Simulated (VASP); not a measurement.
# From one sheet to two: InSe monolayer, part 2 of 9

Aim: relax InSe monolayer, place its levels against the vacuum, then find how two sheets stack and bind.

VASP 6.6.1, plane waves and PAW; the level of theory is named at each step.

So far. Step 2 (A second relaxation): The start already met the threshold, so nothing moved.

## 3. Vacuum level and density of states

Level of this step: PBE with D3(BJ); plane waves and PAW (In, Se) (VASP).

A static run writes the electrostatic potential without exchange and correlation (LVHAR), which is flat in the vacuum and gives the level to count from. The dipole correction cancels the field that unlike faces would set up across the vacuum.

INCAR

```
SYSTEM = InSe
PREC = Normal
ENCUT = 350
EDIFF = 1E-06
NELM = 120
ISMEAR = 0
SIGMA = 0.03
LREAL = .FALSE.
ALGO = Fast
GGA = PE
IVDW = 12
NBANDS = 15
LORBIT = 11
LWAVE = .FALSE.
LCHARG = .TRUE.
IDIPOL = 3
LDIPOL = .TRUE.
DIPOL = 0.5 0.5 0.5
LVHAR = .TRUE.
LVACPOTAV = .TRUE.
NEDOS = 1500
LELF = .TRUE.
```

POSCAR

```
InSe
1.0
    4.0377204441      0.0000000000      0.0000000000
   -2.0188602220      3.4967684780      0.0000000000
    0.0000000000      0.0000000000     22.0000000000
In Se
2 2
Direct
    0.3333333333      0.6666666667      0.4366860628
    0.3333333333      0.6666666667      0.5633139372
    0.6666666667      0.3333333333      0.3773759262
    0.6666666667      0.3333333333      0.6226240738
```

KPOINTS

```
Automatic mesh
0
Gamma
9 9 1
0 0 0
```

KPOINTS_OPT

```
Line mode
14
Line-mode
Reciprocal
  0.00000000   0.00000000   0.00000000 GAMMA
  0.50000000   0.00000000   0.00000000 M

  0.50000000   0.00000000   0.00000000 M
  0.33333333   0.33333333   0.00000000 K

  0.33333333   0.33333333   0.00000000 K
  0.00000000   0.00000000   0.00000000 GAMMA
```

The projector-augmented-wave data sets are In and Se (PBE family, release 64).

On the command line:

```
$ mpirun -np 4 vasp_std
```

What it wrote:

```text
[banner, memory and clock lines left out]
running    4 mpi-ranks, on    1 nodes
 distrk:  each k-point on    4 cores,    1 groups
 distr:  one band on    1 cores,    4 groups

 POSCAR found type information on POSCAR InSe
 POSCAR found :  2 types and       4 ions
 LDA part: xc-table for (Slater+PW92), standard interpolation
|                                                                             |
|           W    W    AA    RRRRR   N    N  II  N    N   GGGG   !!!           |
|           W    W   A  A   R    R  NN   N  II  NN   N  G    G  !!!           |
|           W    W  A    A  R    R  N N  N  II  N N  N  G       !!!           |
|           W WW W  AAAAAA  RRRRR   N  N N  II  N  N N  G  GGG   !            |
|           WW  WW  A    A  R   R   N   NN  II  N   NN  G    G                |
|           W    W  A    A  R    R  N    N  II  N    N   GGGG   !!!           |
|                                                                             |
|     The number of bands has been changed from the values supplied in        |
|     The orbitals not found in the WAVECAR file will be initialized with     |
|     random numbers, which is usually adequate. For correlated               |
|     calculations, however, you should redo the groundstate calculation.     |
|     I found NBANDS = 15. Now, NBANDS = 16.                                  |
|                                                                             |

 POSCAR, INCAR and KPOINTS ok, starting setup
 FFT: planning ... GRIDC
 FFT: planning ... GRID_SOFT
 FFT: planning ... GRID
 WAVECAR not read
 entering main loop
       N       E                     dE             d eps       ncg     rms          rms(c)
DAV:   1     0.972996188955E+02    0.97300E+02   -0.43850E+03   384   0.570E+02
DAV:   2    -0.187870058300E+01   -0.99178E+02   -0.93231E+02   544   0.121E+02
DAV:   3    -0.144028766869E+02   -0.12524E+02   -0.12406E+02   528   0.500E+01
DAV:   4    -0.147063899549E+02   -0.30351E+00   -0.30332E+00   464   0.952E+00
DAV:   5    -0.147125945543E+02   -0.62046E-02   -0.62034E-02   544   0.125E+00    0.655E+00
RMM:   6    -0.142622350205E+02    0.45036E+00   -0.52251E-01   421   0.272E+00    0.385E+00
RMM:   7    -0.142119359588E+02    0.50299E-01   -0.31818E-01   433   0.225E+00    0.970E-01
RMM:   8    -0.141990502010E+02    0.12886E-01   -0.35422E-02   437   0.923E-01    0.188E-01
RMM:   9    -0.141990859281E+02   -0.35727E-04   -0.42153E-03   485   0.376E-01    0.152E-01
RMM:  10    -0.141992382532E+02   -0.15233E-03   -0.72252E-04   486   0.156E-01    0.866E-02
RMM:  11    -0.141992508877E+02   -0.12635E-04   -0.23004E-04   480   0.846E-02    0.320E-02
RMM:  12    -0.141992771549E+02   -0.26267E-04   -0.80698E-05   486   0.434E-02    0.106E-02
RMM:  13    -0.141993207892E+02   -0.43634E-04   -0.35557E-05   475   0.270E-02    0.132E-02
RMM:  14    -0.141993671411E+02   -0.46352E-04   -0.10130E-05   468   0.139E-02    0.559E-03
RMM:  15    -0.141993833287E+02   -0.16188E-04   -0.57707E-06   433   0.858E-03    0.643E-03
RMM:  16    -0.141993974291E+02   -0.14100E-04   -0.47073E-06   447   0.835E-03    0.528E-03
RMM:  17    -0.141994005979E+02   -0.31689E-05   -0.42143E-07   343   0.310E-03    0.496E-03
RMM:  18    -0.141994100961E+02   -0.94981E-05   -0.87892E-07   372   0.350E-03    0.320E-03
RMM:  19    -0.141994112556E+02   -0.11596E-05   -0.64522E-08   227   0.138E-03    0.203E-03
RMM:  20    -0.141994162689E+02   -0.50133E-05   -0.33312E-07   334   0.202E-03    0.396E-04
RMM:  21    -0.141994163095E+02   -0.40577E-07   -0.54469E-09   171   0.788E-04
|                                                                             |
|           W    W    AA    RRRRR   N    N  II  N    N   GGGG   !!!           |
|           W    W   A  A   R    R  NN   N  II  NN   N  G    G  !!!           |
|           W    W  A    A  R    R  N N  N  II  N N  N  G       !!!           |
|           W WW W  AAAAAA  RRRRR   N  N N  II  N  N N  G  GGG   !            |
|           WW  WW  A    A  R   R   N   NN  II  N   NN  G    G                |
|           W    W  A    A  R    R  N    N  II  N    N   GGGG   !!!           |
|                                                                             |
|     Did not find any points to average over, which means that no vacuum     |
|     field-free region was found. Please increase the size of  your cell     |
|     in the dimension of the dipole correction to obtain accurate            |
|     workfunction values.                                                    |
|                                                                             |

   1 F= -.15081197E+02 E0= -.15081197E+02  d E =-.942870E-11
 Start KPOINTS_OPT (optional k-point list driver)
k-point batch [1-12\42]
       N       E                     dE             ncg
DAV:   1    -0.285917105126E+03   -0.23548E+04      384
DAV:   2    -0.138852861625E+04   -0.11026E+04      560
DAV:   3    -0.153964630513E+04   -0.15112E+03      512
DAV:   4    -0.154319604544E+04   -0.35497E+01      472
DAV:   5    -0.154327694752E+04   -0.80902E-01      552
DAV:   6    -0.154327970434E+04   -0.27568E-02      512
DAV:   7    -0.154327981691E+04   -0.11257E-03      560
DAV:   8    -0.154327982330E+04   -0.63937E-05      408
DAV:   9    -0.154327982365E+04   -0.35313E-06      376
[...]
k-point batch [37-42\42]
       N       E                     dE             ncg
DAV:   1     0.188243552186E+04   -0.46101E+03      192
DAV:   2     0.136593478871E+04   -0.51650E+03      288
DAV:   3     0.129448908716E+04   -0.71446E+02      272
DAV:   4     0.129302068524E+04   -0.14684E+01      224
DAV:   5     0.129298093424E+04   -0.39751E-01      264
DAV:   6     0.129297908275E+04   -0.18515E-02      264
DAV:   7     0.129297900015E+04   -0.82597E-04      304
DAV:   8     0.129297899854E+04   -0.16152E-05      208
DAV:   9     0.129297899844E+04   -0.91074E-07      224
```

Run time: 9.2 s. Hardware: 4 MPI ranks of Intel Xeon 6975P-C (Granite Rapids), shared host; peak memory 0.62 GiB; 34 s of CPU time.

From OUTCAR (step 3):

```text
The static configuration has the point symmetry D_3h.

 Found     12 irreducible k-points:

   k-points           NKPTS =     12   k-points in BZ     NKDIM =     12   number of bands    NBANDS=     16

   NELECT =      18.0000    total number of electrons

 E-fermi :  -2.8048

 k-point     1 :       0.0000    0.0000    0.0000
  band No.  band energies     occupation
    ...
      5      -3.3717      2.00000
      6      -3.3717      2.00000
      7      -3.2993      2.00000
      8      -3.2993      2.00000
      9      -3.0015      2.00000
     10      -1.3024      0.00000
     11      -0.0815      0.00000
     12       2.1366      0.00000
     13       2.1366      0.00000
     14       2.6924      0.00000
    ...

 k-point     2 :       0.1111   -0.0000    0.0000
  band No.  band energies     occupation
    ...
      5      -4.0246      2.00000
      6      -3.9111      2.00000
      7      -3.5177      2.00000
      8      -3.4284      2.00000
      9      -2.9396      2.00000
     10      -0.7411      0.00000
     11       0.5034      0.00000
     12       1.5204      0.00000
     13       2.2434      0.00000
     14       2.7005      0.00000
    ...

 Edisp (eV)   -0.88178

  Total      -0.02543    -0.02543    -0.00575    -0.00000     0.00000    -0.00000
  in kB      -0.13119    -0.13119    -0.02967    -0.00000     0.00000    -0.00000
  external pressure =       -0.10 kB  Pullay stress =        0.00 kB

 POSITION                                       TOTAL-FORCE (eV/Angst)
 -----------------------------------------------------------------------------------
     -0.00000      2.33118      9.60709        -0.000000     -0.000000     -0.004978
     -0.00000      2.33118     12.39291        -0.000000     -0.000000      0.004978
      2.01886      1.16559      8.30227         0.000000      0.000000      0.000669
      2.01886      1.16559     13.69773         0.000000     -0.000000     -0.000669
 -----------------------------------------------------------------------------------
    total drift:                                0.000003     -0.000002      0.000000

  FREE ENERGIE OF THE ION-ELECTRON SYSTEM (eV)
  ---------------------------------------------------
  free  energy   TOTEN  =       -15.0811973754 eV

  energy  without entropy=      -15.0811973754  energy(sigma->0) =      -15.08119738

 vacuum level on the upper side and lower side of the slab         3.093         3.093

[... 11 parts as in an earlier step ...]

[... 3 further parts left out ...]
```

This step gave:

| Item | Value |
| --- | --- |
| electronic cycles | 21 |
| Fermi energy | -2.805 eV |
| least gap on mesh and path | 1.628 eV |
| least direct gap on mesh and path | 1.699 eV |
| vacuum levels | 3.093, 3.093 eV |
| ionisation potentials of the upper and lower face | 6.024, 6.024 eV |
| electron affinities of the upper and lower face | 4.395, 4.395 eV |

Electronic bands along the path, in eV, zero at the valence-band top; v1 is the highest filled band, c1 the lowest empty one:

```
point     v4     v3     v2     v1    c1    c2    c3    c4
    Γ  -0.44  -0.37  -0.37  -0.07  1.63  2.85  5.07  5.07
    M  -1.50  -1.46  -1.29  -0.92  2.32  2.34  4.25  4.54
    K  -2.70  -1.70  -1.23  -1.07  2.56  3.12  4.01  5.06
    Γ  -0.44  -0.37  -0.37  -0.07  1.63  2.85  5.07  5.07
```

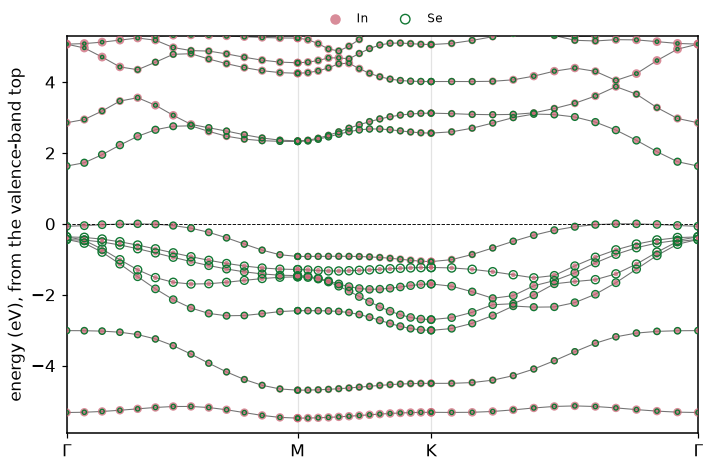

Electronic bands along the path; dots are coloured as in the legend, and their area grows with the weight.

Zero at the Fermi level. Table of planar average of the electrostatic potential by height:

```
height (Å)  planar average of the electrostatic potential (eV)
         0                                                5.90
         1                                                5.90
         2                                                5.90
         3                                                5.90
         4                                                5.90
         5                                                5.90
         6                                                5.86
         7                                                5.09
         8                                               -4.12
         9                                               -6.29
        10                                               -4.13
        11                                                3.06
        12                                               -4.13
        13                                               -6.29
        14                                               -4.12
        15                                                5.09
        16                                                5.86
        17                                                5.90
        18                                                5.90
        19                                                5.90
        20                                                5.90
        21                                                5.90
```

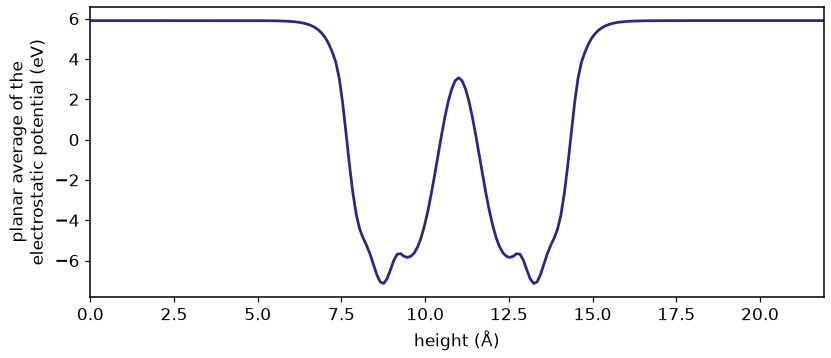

Planar average of the electrostatic potential against height.

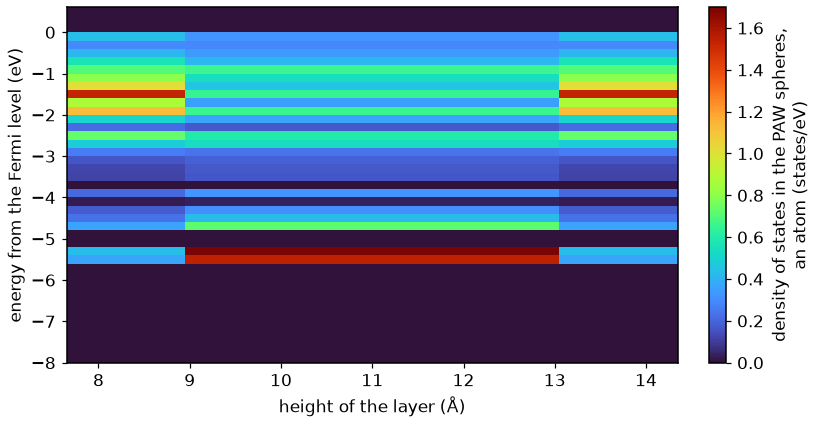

Density of states in the PAW spheres, an atom over height of the layer and energy from the Fermi level.

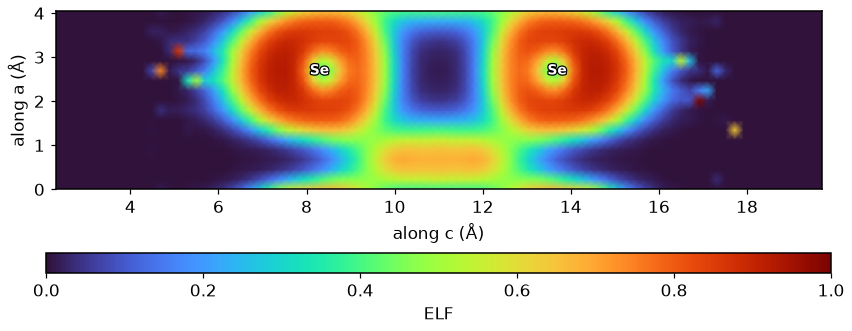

ELF in the ca plane at fractional y = 0.333, with atoms of Se within 0.2 Å of it. It is the smooth field of the valence electrons, not physical close to the nuclei. The far vacuum is left out of the map.

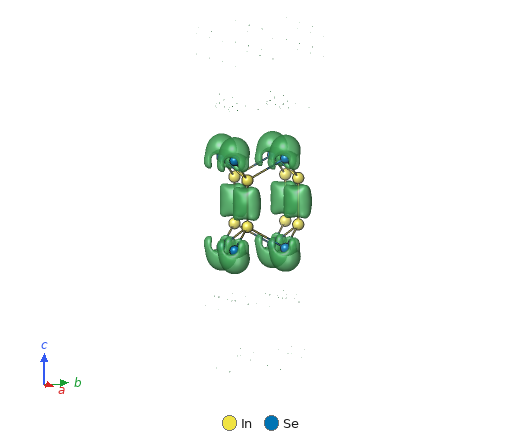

Surface of ELF = 0.85. 2×2×1 cells are drawn.

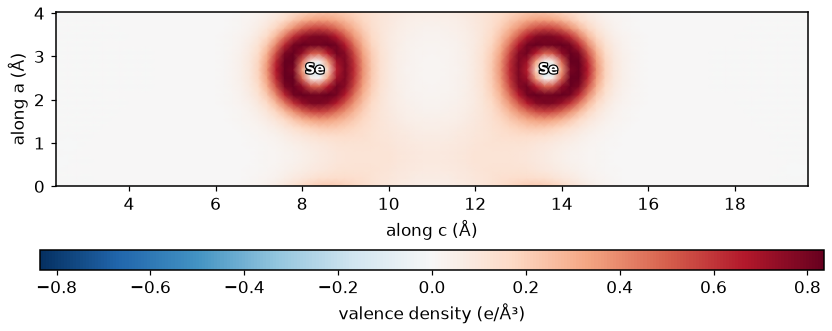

Valence density in the ca plane at fractional y = 0.333, with atoms of Se within 0.2 Å of it. It is the smooth field of the valence electrons, not physical close to the nuclei. The far vacuum is left out of the map.

The map of layer states is cut here 0.5 eV above the Fermi level, so it leaves out the states above that.

The vacuum level lies 6.02 eV above the highest filled level at the upper face; both faces agree, as the slab has next to no dipole.

The program found no field-free point at its default tolerance, but its printed level agrees with the flat part of the planar average.

## 4. The slab in a field, field -0.1

A field across the slab, with the atoms held, gives the electronic response: the dipole changes linearly with the field, and the energy has a linear term from the slab's own dipole and a quadratic one from its polarisability.

INCAR

```
SYSTEM = InSe
PREC = Normal
ENCUT = 350
EDIFF = 1E-06
NELM = 120
ISMEAR = 0
SIGMA = 0.03
LREAL = .FALSE.
ALGO = Fast
GGA = PE
IVDW = 12
NBANDS = 15
LORBIT = 11
LWAVE = .FALSE.
LCHARG = .FALSE.
KPAR = 4
IDIPOL = 3
LDIPOL = .TRUE.
DIPOL = 0.5 0.5 0.5
EFIELD = -0.1
```

POSCAR is that of step 3.

KPOINTS is that of step 3.

On the command line:

```
$ mpirun -np 4 vasp_std
```

What it wrote:

```text
[... set-up lines as in an earlier step ...]
 entering main loop
       N       E                     dE             d eps       ncg     rms          rms(c)
DAV:   1     0.972263169836E+02    0.97226E+02   -0.44182E+03   360   0.607E+02
DAV:   2    -0.110555860784E+01   -0.98332E+02   -0.92648E+02   536   0.127E+02
DAV:   3    -0.143414067551E+02   -0.13236E+02   -0.13091E+02   444   0.539E+01
DAV:   4    -0.147254731255E+02   -0.38407E+00   -0.38258E+00   479   0.110E+01
DAV:   5    -0.147340312118E+02   -0.85581E-02   -0.85572E-02   473   0.153E+00    0.655E+00
RMM:   6    -0.142655988730E+02    0.46843E+00   -0.55461E-01   395   0.294E+00    0.386E+00
RMM:   7    -0.142153527304E+02    0.50246E-01   -0.34608E-01   421   0.244E+00    0.101E+00
RMM:   8    -0.142015158098E+02    0.13837E-01   -0.34128E-02   434   0.973E-01    0.232E-01
RMM:   9    -0.142019991482E+02   -0.48334E-03   -0.54553E-03   472   0.425E-01    0.179E-01
RMM:  10    -0.142019820502E+02    0.17098E-04   -0.81759E-04   462   0.157E-01    0.860E-02
RMM:  11    -0.142020639982E+02   -0.81948E-04   -0.31836E-04   445   0.114E-01    0.220E-02
RMM:  12    -0.142020798721E+02   -0.15874E-04   -0.79149E-05   474   0.472E-02    0.207E-02
RMM:  13    -0.142021457763E+02   -0.65904E-04   -0.65900E-05   433   0.384E-02    0.167E-02
RMM:  14    -0.142021667367E+02   -0.20960E-04   -0.11467E-05   441   0.166E-02    0.616E-03
RMM:  15    -0.142022128307E+02   -0.46094E-04   -0.99023E-06   426   0.121E-02    0.234E-03
RMM:  16    -0.142022215220E+02   -0.86912E-05   -0.29191E-06   372   0.606E-03    0.247E-03
RMM:  17    -0.142022315555E+02   -0.10034E-04   -0.18326E-06   373   0.443E-03    0.201E-03
RMM:  18    -0.142022360740E+02   -0.45185E-05   -0.25378E-07   284   0.221E-03    0.142E-03
RMM:  19    -0.142022457597E+02   -0.96857E-05   -0.40329E-07   259   0.200E-03    0.114E-03
RMM:  20    -0.142022485750E+02   -0.28153E-05   -0.11758E-07   212   0.149E-03    0.118E-03
RMM:  21    -0.142022503865E+02   -0.18115E-05   -0.10180E-07   214   0.139E-03    0.103E-04
RMM:  22    -0.142022505813E+02   -0.19476E-06   -0.18263E-08   132   0.113E-03
   1 F= -.15084032E+02 E0= -.15084032E+02  d E =-.699696E-11
```

The job ended after 5 s (4 MPI ranks; peak memory 0.79 GiB; 18 s of CPU time).

Parts of OUTCAR (step 4):

```text
The static configuration has the point symmetry D_3h.

 Found     12 irreducible k-points:

   NELECT =      18.0000    total number of electrons

 dipolmoment           0.000000      0.000000     -0.056707 electrons x Angstroem

 E-fermi :  -2.8043

 k-point     1 :       0.0000    0.0000    0.0000
  band No.  band energies     occupation
    ...
      5      -3.3769      2.00000
      6      -3.3769      2.00000
      7      -3.2951      2.00000
      8      -3.2951      2.00000
      9      -3.0022      2.00000
     10      -1.3031      0.00000
     11      -0.0817      0.00000
     12       2.1360      0.00000
     13       2.1360      0.00000
     14       2.4470      0.00000
    ...

 k-point     2 :       0.1111   -0.0000    0.0000
  band No.  band energies     occupation
    ...
      5      -4.0289      2.00000
      6      -3.9079      2.00000
      7      -3.5220      2.00000
      8      -3.4251      2.00000
      9      -2.9402      2.00000
     10      -0.7419      0.00000
     11       0.5030      0.00000
     12       1.5189      0.00000
     13       2.2428      0.00000
     14       2.5560      0.00000
    ...

 Edisp (eV)   -0.88178

  Total      -0.02341    -0.02341    -0.00802    -0.00000     0.00000    -0.00000
  in kB      -0.12077    -0.12077    -0.04138    -0.00000     0.00000    -0.00000
  external pressure =       -0.09 kB  Pullay stress =        0.00 kB

 POSITION                                       TOTAL-FORCE (eV/Angst)
 -----------------------------------------------------------------------------------
     -0.00000      2.33118      9.60709        -0.000000      0.000000      0.012906
     -0.00000      2.33118     12.39291        -0.000000      0.000000      0.023059
      2.01886      1.16559      8.30227         0.000000      0.000000     -0.017736
      2.01886      1.16559     13.69773         0.000000     -0.000000     -0.018230
 -----------------------------------------------------------------------------------
    total drift:                                0.000003     -0.000002     -0.000066

  FREE ENERGIE OF THE ION-ELECTRON SYSTEM (eV)
  ---------------------------------------------------
  free  energy   TOTEN  =       -15.0840316472 eV

  energy  without entropy=      -15.0840316472  energy(sigma->0) =      -15.08403165

 vacuum level on the upper side and lower side of the slab         3.723         2.311

 total charge
# of ion       s       p       d       tot
------------------------------------------
    1        1.214   1.253   0.175   2.642
    2        1.211   1.255   0.175   2.642
    3        1.473   2.330   0.018   3.820
    4        1.474   2.325   0.018   3.817
--------------------------------------------------
tot          5.372   7.164   0.386  12.921

[... 8 parts as in an earlier step ...]

[... 5 further parts left out ...]
```

This step gave:

| Quantity | Value |
| --- | --- |
| electronic cycles | 22 |
| Fermi energy | -2.804 eV |
| dipole moment | 0, 0, -0.05671 e·Å |

VASP counts the dipole in electrons times Å, so a positive number points the physical dipole along −c. A positive EFIELD is likewise a physical field along −c.

Energy at zero smearing: -15.08403 eV.

(Continued in part 3 of 9.)

[Lines on the potential files, build, host, timing and source positions are cut from VASP's logs without a mark.]

[Logs are printed without paths, hosts, clocks, repeated set-up lines and the standing remarks that a program may print on its own settings, such as how far it seeks lower states.]

[Hosts, paths, dates, database ids (printed as entryN), source tags and the programs' standing remarks are cut or masked in the printed files.]

[Runs that stopped without an error message from VASP are left out.]

[In band tables of VASP the shares of atoms and orbitals are scaled to a sum of 1 inside the atoms' spheres.]
